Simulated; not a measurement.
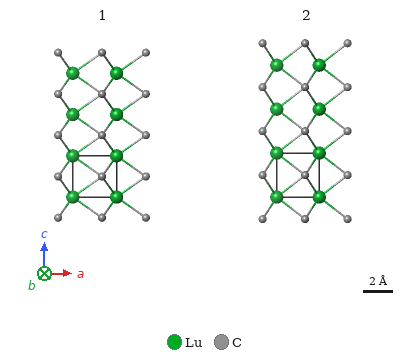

Two geometries of solid LuC (built on the WC type), drawn at one scale. One is the start of a relaxation, the other its converged end. A ball-and-stick model of the cell of the calculation, repeated 1 × 1 × 3 with one cell outlined, seen along the b axis.

Level of theory: DFT r2SCAN, scalar-relativistic, plane waves, PAW. (plane-wave cutoff 500 eV; k-point mesh 12 × 12 × 12; occupations gaussian; smearing width 0.05 eV; no spin polarisation; cell relaxed at fixed volume; force threshold 0.02 eV/Å; at most 40 steps)

Which one is relaxed?

Answer. Structure 1 is the relaxed one. Over 3 accepted moves (5 points after the start) the energy falls by 55.2 meV per cell of the calculation. All forces vanish by symmetry, so only the cell relaxes. The pressure goes from −1.28 to −0.86 GPa. The line search rejected the trial step at point 2 of the run. The SCF was repeated once at an unchanged geometry on a basis and grid sized afresh for the cell, which shifted the energy by less than 0.05 meV per cell of the calculation at most. No atom moves by more than 0.005 Å relative to the cell. The drawn cell changes at constant volume: a = b 3.406 → 3.516 Å (+3.2 %), c 3.053 → 2.866 Å (−6.1 %). Near-neighbour distances that change, for instance: Lu–Lu 3.053 → 2.866 Å, Lu–Lu 3.406 → 3.516 Å, C–Lu 2.490 → 2.485 Å. Among the angles between lasting bonds that change: C–Lu–C 75.6° → 70.4°, Lu–C–Lu 75.6° → 70.4°, Lu–C–Lu 86.3° → 90.1°. The space group stays P-6m2 (No. 187).

The r2SCAN fixed-volume relaxation behind this (2 atoms in its input) took 2 min on 2 threads of Arm Neoverse N1, with a peak memory of 0.5 GiB. Command: `dft run input.yaml --threads 2 --pin off --max-ram 2662MiB --backend cpu --events-out ev --progress --plain --runs-dir out`. The host was shared with other jobs. The program was a development build.
